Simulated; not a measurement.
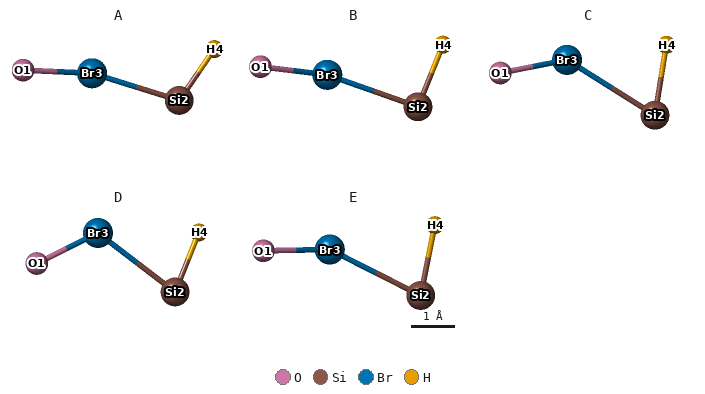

5 geometries from one relaxation of SiHOBr, in shuffled order. The picture is a ball-and-stick view, seen at a tilt.

The calculation used an electronic-structure code, RKS PBE-D4/def2-SVP. (force threshold 0.03 eV/Å; at most 250 steps)

Question: Order the frames from highest to lowest energy.

Answer: A, B, E, C, D. They are steps 0, 1, 2, 3, 8, at +1.746 eV, +1.325 eV, +0.843 eV, +0.499 eV relative to the last. After 7 accepted moves (8 points after the start) the energy has fallen by 1.746 eV. Largest force component: 3 eV/Å at the start, 0.016 eV/Å at the end. The line search rejected the trial step at point 5 of the run, counted from 0. The largest move after the best rigid fit is that of Br3, 0.55 Å. Largest moves by element: Br 0.55 Å, O 0.47 Å, H 0.37 Å, Si 0.29 Å. Near-neighbour distances that change, for instance: O1–Br3 1.860 → 1.707 Å, Si2–Br3 2.179 → 2.305 Å, Si2–H4 1.476 → 1.557 Å. Bond angles that change, for instance: O1–Br3–Si2 156.7° → 117.5°, Br3–Si2–H4 108.3° → 77.6°. Among other motions, groups turn about Si2–Br3 by about 50°. Cost: 10 s on 2 threads of Arm Neoverse V2, with other jobs on the host.
